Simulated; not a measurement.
# Simulated scanning tunnelling microscopy of Pb(211)

Constant-current images of Pb(211), simulated with PBE-D3(BJ), 18 × 8 k-points in the plane, at a sample bias of −0.4 V and +0.4 V. Heights count from the topmost atom.

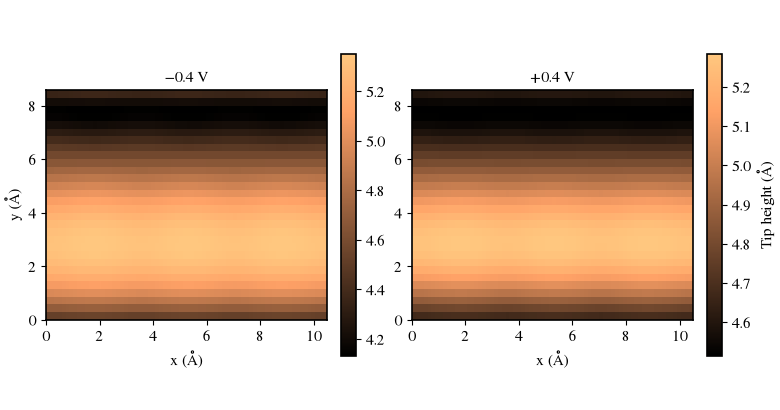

At −0.4 V, where electrons tunnel out of filled states of the sample, the tip stands highest along rows of Pb atoms, the edges of this face's steps, and its height varies by 1.22 Å. At +0.4 V, where electrons tunnel into empty states of the sample, the tip stands highest along rows of Pb atoms, the edges of this face's steps, and its height varies by 0.77 Å. Both polarities show the maximum at the same kind of site. The images rest on the density of states at the tip's centre (Tersoff–Hamann), without a real tip's shape or forces.

The run (SCF and DOS, PBE-D3(BJ), Pb, 9 atoms, k-mesh 18×8×1, cutoff 420 eV) took 94 s on 4 threads of Intel Xeon Platinum 8375C at 2.90GHz (Ice Lake), shared host.
